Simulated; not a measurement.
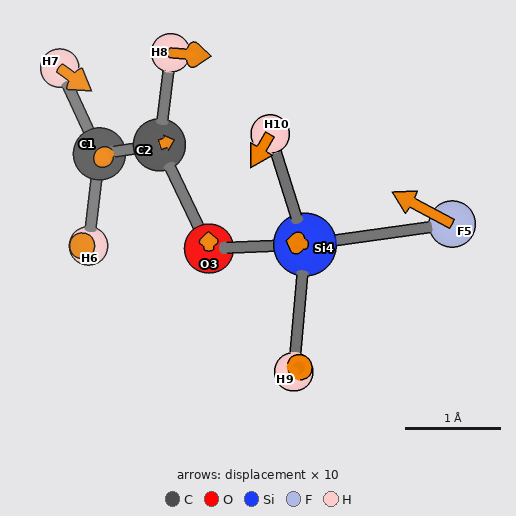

A relaxation of C$_{2}$H$_{5}$FOSi. The starting structure is drawn; orange arrows show the displacements, magnified 10 times. The two geometries are superimposed by the best rigid fit.

Style: ball-and-stick. Shown from a free direction.

The start comes from PBE-D4/def2-SVP.

Theory: RKS PBE0-D4/def2-TZVP. (force threshold 0.005 eV/Å; at most 150 steps)

**Describe the change and its energy.**

The largest move after the best rigid fit is that of F5, 0.073 Å. Largest moves by element: F 0.073 Å, H 0.056 Å, Si 0.031 Å, C 0.030 Å, O 0.023 Å. Among the contacts that change: Si4–F5 1.634 → 1.592 Å, O3–Si4 1.675 → 1.635 Å, C1–C2 1.342 → 1.322 Å, C2–H8 1.108 → 1.089 Å. The energy falls by 9.03 kJ/mol in 7 accepted moves (8 points after the start). Largest force component: 0.98 eV/Å at the start, 0.0033 eV/Å at the end. The line search rejected the trial step at point 5 of the run, counted from 0. Cost: 25 s on 4 threads of Arm Neoverse V1 (shared host).
